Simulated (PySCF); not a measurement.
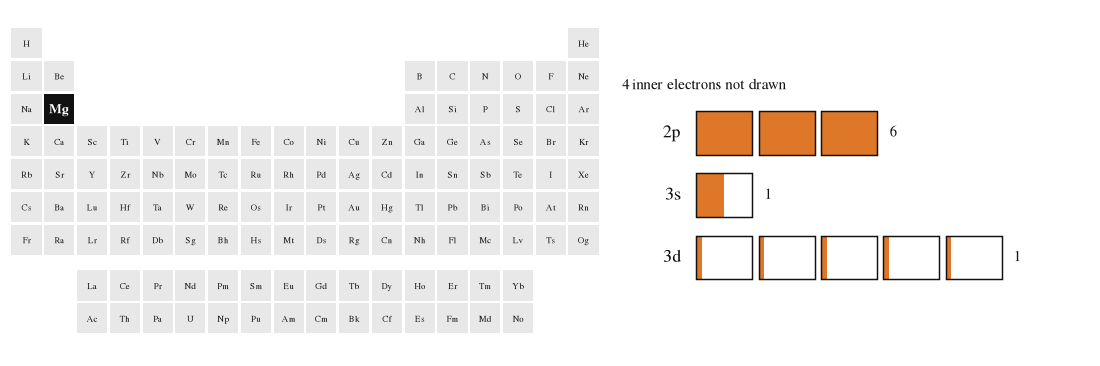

Fig. 1: Left, the place of magnesium in the periodic table; right, the outer shells of the nominal configuration: a box for each of the 2l + 1 orbitals, shaded by the share of the shell that is filled, with the electron count at the right.

# Mg: atomic calculation

- system: Mg, configuration 1s2 2s2 2p6 3s1 3d1, multiplicity 1.
- method: unrestricted CCSD(T), aug-cc-pVTZ plus 1 even-tempered diffuse shell per l, non-relativistic, point nucleus (PySCF)

Log (extracts):
```
CC2 = 0
CCSD nocc = (np.int64(1), np.int64(1)), nmo = (61, 61)
frozen orbitals [[0, 1, 2, 3, 4], [0, 1, 2, 3, 4]]
max_cycle = 100
direct = 0
conv_tol = 1e-08
conv_tol_normt = 1e-06
diis_space = 8
diis_start_cycle = 0
Init t2, MP2 energy = -0.0031626840995921
Init E_corr(UCCSD) = -0.00316268409960592
cycle = 1  E_corr(UCCSD) = -0.00463641781337509  dE = -0.00147373371  norm(t1,t2) = 0.0526659
cycle = 2  E_corr(UCCSD) = -0.00567424397331727  dE = -0.00103782616  norm(t1,t2) = 0.0438067
cycle = 3  E_corr(UCCSD) = -0.00905929486932204  dE = -0.0033850509  norm(t1,t2) = 0.0375153
cycle = 4  E_corr(UCCSD) = -0.00952154004810506  dE = -0.000462245179  norm(t1,t2) = 0.0202905
cycle = 5  E_corr(UCCSD) = -0.0109396924893448  dE = -0.00141815244  norm(t1,t2) = 0.0159841
cycle = 6  E_corr(UCCSD) = -0.0107337095416947  dE = 0.000205982948  norm(t1,t2) = 0.0127189
cycle = 7  E_corr(UCCSD) = -0.0109367663785394  dE = -0.000203056837  norm(t1,t2) = 0.01342
cycle = 8  E_corr(UCCSD) = -0.0114041573204014  dE = -0.000467390942  norm(t1,t2) = 0.0130704
cycle = 9  E_corr(UCCSD) = -0.0113996296738885  dE = 4.52764651e-06  norm(t1,t2) = 0.0117249
cycle = 10  E_corr(UCCSD) = -0.011397951279905  dE = 1.67839398e-06  norm(t1,t2) = 0.0117092
cycle = 11  E_corr(UCCSD) = -0.0142729328115626  dE = -0.00287498153  norm(t1,t2) = 0.0121061
cycle = 12  E_corr(UCCSD) = -0.0142010290367027  dE = 7.19037749e-05  norm(t1,t2) = 0.0060159
cycle = 13  E_corr(UCCSD) = -0.0168759131455359  dE = -0.00267488411  norm(t1,t2) = 0.00588069
cycle = 14  E_corr(UCCSD) = -0.0147521272377238  dE = 0.00212378591  norm(t1,t2) = 0.0086702
cycle = 15  E_corr(UCCSD) = -0.0152024363772296  dE = -0.00045030914  norm(t1,t2) = 0.00349906
cycle = 16  E_corr(UCCSD) = -0.0155247036523556  dE = -0.000322267275  norm(t1,t2) = 0.00136876
cycle = 17  E_corr(UCCSD) = -0.0154855089721919  dE = 3.91946802e-05  norm(t1,t2) = 0.000314631
cycle = 18  E_corr(UCCSD) = -0.0154691711377336  dE = 1.63378345e-05  norm(t1,t2) = 9.86904e-05
cycle = 19  E_corr(UCCSD) = -0.0154669573656121  dE = 2.21377212e-06  norm(t1,t2) = 1.34527e-05
cycle = 20  E_corr(UCCSD) = -0.0154669664528855  dE = -9.08727343e-09  norm(t1,t2) = 1.8862e-06
cycle = 21  E_corr(UCCSD) = -0.015466855632679  dE = 1.10820207e-07  norm(t1,t2) = 1.03527e-06
cycle = 22  E_corr(UCCSD) = -0.0154669759095128  dE = -1.20276834e-07  norm(t1,t2) = 5.85122e-07
cycle = 23  E_corr(UCCSD) = -0.0154669650926743  dE = 1.08168385e-08  norm(t1,t2) = 1.03834e-07
cycle = 24  E_corr(UCCSD) = -0.0154669654623249  dE = -3.696506e-10  norm(t1,t2) = 5.48574e-08
UCCSD converged
E(UCCSD) = -199.4412790765764  E_corr = -0.01546696546232488
```

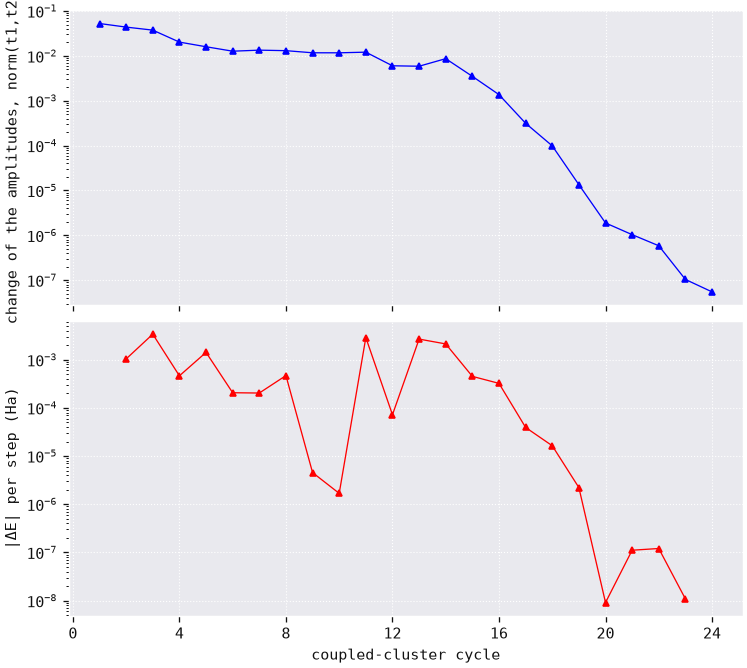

Fig. 2: Convergence: change of the amplitudes, norm(t1,t2) and change of the energy from step to step (the smallest changes aren't drawn) against the coupled-cluster cycle. The residual lingers near 0.012 from about step 4 to 14 before it falls again. It goes from 0.053 to 5.5×10⁻⁸ in 24 steps.

Input file:
```python
from pyscf import gto, scf, dft, mp, cc
import basis_set_exchange as bse
mol = gto.M(atom="Mg 0 0 0", charge=0, spin=0, symmetry="D2h",
            basis=gto.basis.parse(bse.get_basis("aug-cc-pVTZ", elements=["Mg"], fmt="nwchem", augment_diffuse=1)))
mf = scf.UHF(mol)
mf.irrep_nelec = {'Ag': (2, 3), 'B1g': (1, 0), 'B1u': (1, 1), 'B2u': (1, 1), 'B3u': (1, 1)}
mf.kernel()
mycc = cc.CCSD(mf, frozen=5).run()
mycc.ccsd_t()
```

The script is an equivalent of what the driver set up; the driver started from orbitals of its own, so the log can be shorter than this script's would be, and it computed the properties (radii, ⟨L²⟩, response) afterwards. It held the occupations shell by shell, which the script's counts by irreducible representation don't always enforce.

Key numbers:

```tsv
quantity	value
outcome	converged
total energy	−199.441279 hartree
CCSD correlation	−0.015467 hartree
CCSD energy	−199.441279 hartree
T1 diagnostic	0.146
hardware	1 CPU thread, shared host
CPU time	4.1 s (integrals apart)
```

Remarks:

This is not the ground configuration of the species. To bear in mind: T1 above 0.03; largest double amplitude above 0.15.
